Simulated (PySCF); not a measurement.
CH5BBrS (SMILES CS[BH2-]Br) (charge −1)

```yaml
atoms:
  - { symbol: C, position_ang: [-1.2734, 0.1592, -0.1089] }
  - { symbol: S, position_ang: [0.2151, 0.9279, -0.8007] }
  - { symbol: B, position_ang: [1.4949, -0.3320, -0.0921] }
  - { symbol: Br, position_ang: [3.3748, 0.2688, -0.7547] }
  - { symbol: H, position_ang: [-2.1572, 0.7373, -0.4213] }
  - { symbol: H, position_ang: [-1.3872, -0.8780, -0.4663] }
  - { symbol: H, position_ang: [-1.2377, 0.1398, 0.9933] }
  - { symbol: H, position_ang: [1.5114, -0.2909, 1.1336] }
  - { symbol: H, position_ang: [1.2878, -1.4535, -0.5441] }
```

Geometry: PBE0-D3(BJ)/ma-def2-SVP.

Computed with DFT single point, gas phase, functional PBE0 in PySCF.

**What can the converged electron density and electron localisation function tell about the bonding?**

C–S (1.81 Å): the density is about 1.2 e/Å³ at the midpoint; the ELF peaks at about 0.90 between the atoms, as expected for a covalent bond.
B–S (1.93 Å): ρ is about 1 e/Å³ halfway, with its minimum of 0.81 e/Å³ about 0.6 Å from B; the ELF peaks at about 0.95 between the atoms; localised, covalent bonding.
B–Br (2.08 Å): ρ is about 0.82 e/Å³ halfway, with its minimum of 0.6 e/Å³ about 0.6 Å from B; the ELF peaks at about 0.85 between the atoms; a polar covalent bond.
C–H (1.10 Å): the density is about 1.9 e/Å³ at the midpoint; the ELF climbs to about 1 towards the hydrogen, as it does in any bond to H (an ordinary covalent bond to hydrogen).

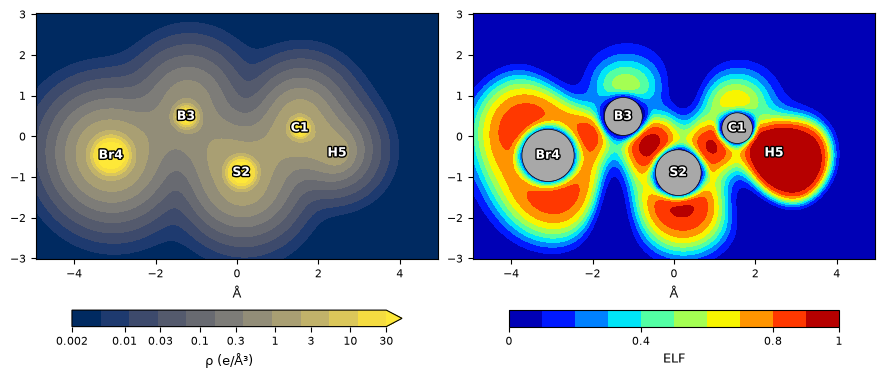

Computed electron density and electron localisation function on the plane of atoms C1, S2 and B3, in this order. Grey discs cover the atomic cores in the ELF map. 

The PySCF run behind this (9 atoms in its input) took 16 s of wall time on one thread of Intel Xeon Platinum 8259CL, with a peak memory of 0.63 GiB. The host was shared, so the time is rough.
